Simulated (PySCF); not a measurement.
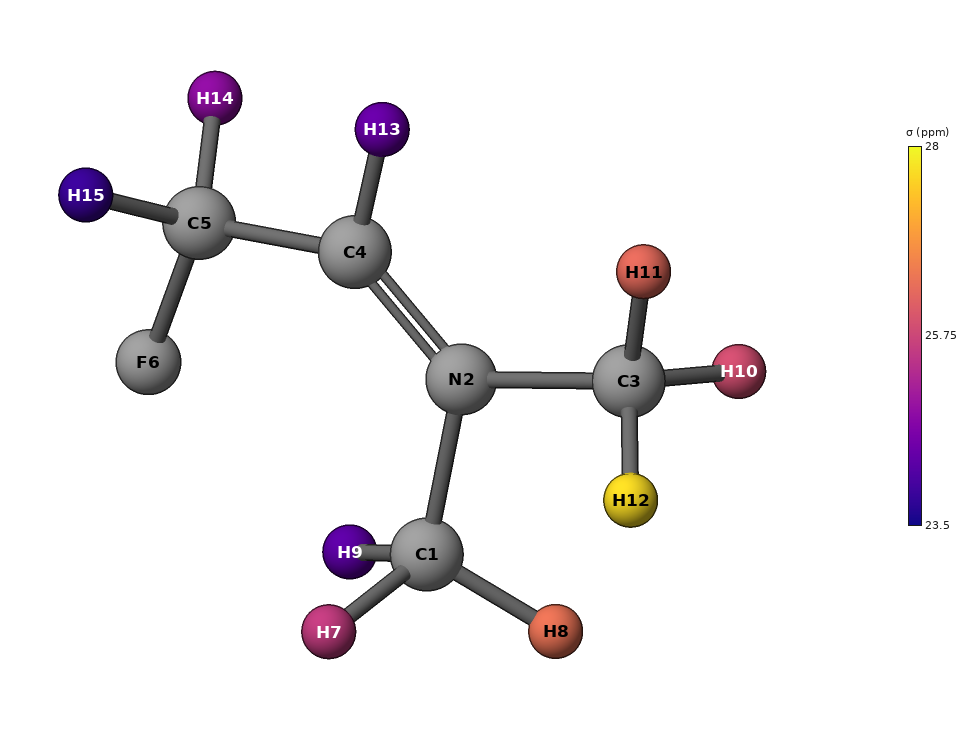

Atoms are coloured by their isotropic NMR shieldings (H only, the others grey). Charge +1, singlet. Geometry: a distorted geometry made from a computed GFN2-xTB structure, not a minimum. Properties computed with GIAO PBE0/pcSseg-1 NMR shielding, non-relativistic, gas phase (PySCF 2.14.0).

Give the isotropic NMR shieldings of the H atoms atom by atom.

```csv
atom,σ (ppm)
H7,25.60
H8,26.43
H9,24.26
H10,25.88
H11,26.30
H12,27.70
H13,24.39
H14,24.86
H15,23.90
```

Time and hardware: the PBE0/pcSseg-1 NMR shielding run behind this (15 atoms in its input) needed 15 s (wall time) on one thread (processor not recorded).
